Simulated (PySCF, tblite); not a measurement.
# C6H3ClNO radical: geometry, infrared bands and EPR parameters

What infrared bands and EPR parameters should C6H3ClNO radical (`[CH2]C#Cc1cc(Cl)on1`) show?

Computed with tblite 0.8.0 and PySCF 2.14.0, with density-fitted response routines of our own, on a single molecule in the gas phase. Atoms are numbered from 0 throughout.

## Step 1: The starting structure

12 atoms, charge 0, multiplicity 2; geometry from: force field or distance geometry start.

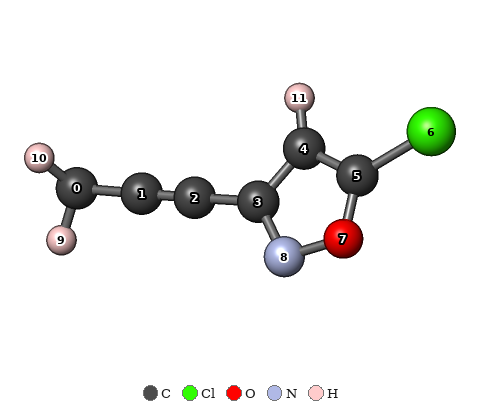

As it starts; carbon dark grey, chlorine green, oxygen red, nitrogen light blue, hydrogen pink, atoms numbered.

## Step 2: Relaxing the molecule with GFN2-xTB

The job: settings as JSON, then the geometry in Å.

```
{"job": {"kind": "relax", "xc": "GFN2-xTB", "basis": "xTB"}, "charge": 0, "multiplicity": 2}
C      3.503400    -0.096900     0.497800
C      2.032800    -0.150000     0.256400
C      0.848800    -0.206200     0.098600
C     -0.586100    -0.244400    -0.111500
C     -1.489500     0.518900     0.604200
C     -2.739800     0.144900     0.079800
Cl    -4.298000     0.791800     0.577100
O     -2.558800    -0.765700    -0.836400
N     -1.276500    -1.035400    -0.975400
H      3.914700    -1.025400     0.105200
H      3.930400     0.823200     0.075900
H     -1.280100     1.244300     1.366900
```

Started as:

```console
OMP_NUM_THREADS=1 python probes_run.py task.json out
```

This one command runs all jobs of the session in turn.

**Question.** This job is followed by: GFN2-xTB harmonic vibrations, gas phase; UKS B3LYP, pcH-1 on C Cl H N O, non-relativistic, mean-field spin-orbit, GIAO. What will the session give for the following? strongest single infrared mode (GFN2-xTB); zero-point energy (GFN2-xTB); g(iso) (B3LYP); ⟨S²⟩; largest a(iso) (averaged by class); surface potential, least and greatest.

**Answer**, as computed:

| quantity | value |
| --- | --- |
| strongest single infrared mode (GFN2-xTB) | 1053 cm⁻¹, 139 km/mol |
| zero-point energy (GFN2-xTB) | 43.9 kcal/mol |
| g(iso) (B3LYP) | 2.00307 |
| ⟨S²⟩ | 0.780 (exact 0.75) |
| largest a(iso) (averaged by class) | 13C on C1, -61.3 MHz |
| surface potential, least and greatest | -1.55 V and 1.44 V |

In words: Relaxing lowered the energy by 1.098 eV in 52 steps; the close pair that moved most is C0–C1, from 1.491 to 1.336 Å. All 30 modes are real, so the xTB geometry is a minimum. The strongest single mode, at 1053 cm⁻¹, moves mainly N8 and O7. Unscaled tight-binding wavenumbers are off by several per cent, some by more. Its intensities can rank the bands wrongly. The largest spin populations lie on C0 (0.68 e), C2 (0.50 e). The isotropic g lies 0.8 ppt above the free-electron value.

Wall-clock with 12 atoms in the input: PySCF, 77 s, on one thread of Arm Neoverse V2. The hosts were shared with other jobs.
